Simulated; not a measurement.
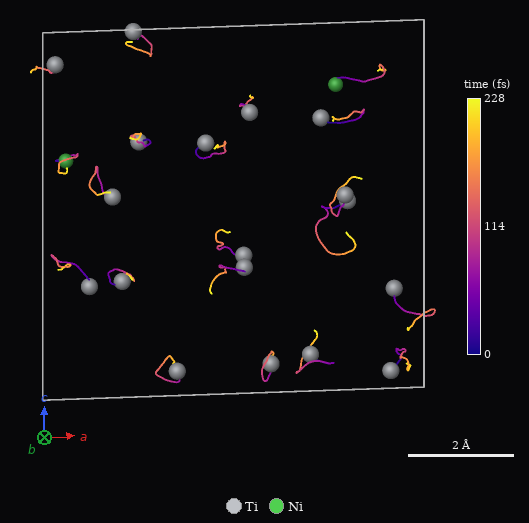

First-principles dynamics of an amorphous cell of composition Ti$_{9}$Ni (20 atoms in the cell), 228 fs long. It starts from the last geometry of an earlier run, with fresh velocities. Lines trace each atom's path, coloured by time; spheres stand at the starting positions. Seen along the b axis in the simulation cell.

Computed with DFT PBE, scalar-relativistic, plane waves, PAW. Settings: plane-wave cutoff 420 eV; k-point mesh 1 × 1 × 1; Fermi-Dirac smearing 0.172 eV; volume 1.05 times that of the reference cell; set temperature 2000 K; time step 3 fs.

Q: How do the atoms move?

A: Root-mean-square distances from the starting positions over the second half, with the common drift of all atoms taken out: Ni 0.74 Å, Ti 0.63 Å. Against the typical shortest distance between atoms in the first frame, about 2.4 Å these are large excursions, but over 228 fs one can't yet tell strong vibration from the start of diffusion. The mean temperature in the second half is 2056 K (standard deviation 372 K). The potential energy still changes at the end, so equilibrium isn't shown. The potential energy in the second half lies on average 11.1 meV per atom above the first frame. The mean pressure there is 1.2 GPa.

Limits of the set-up: the k-point mesh may be coarse for a cell with partly filled bands; the periodic images lie only 6.9 Å apart, so the values are limited by the cell's size.

Time and hardware: the PBE dynamics run behind this (20 atoms in its input) took 3.9 min of wall time on 2 threads of Arm Neoverse V2, with a peak memory of 0.64 GiB. Launch command: `dft run input.yaml --threads 2 --pin off --max-ram 5120MiB --backend cpu --events-out ev --progress --plain --runs-dir out`. The host was shared, so the time is rough. The program was a development build.
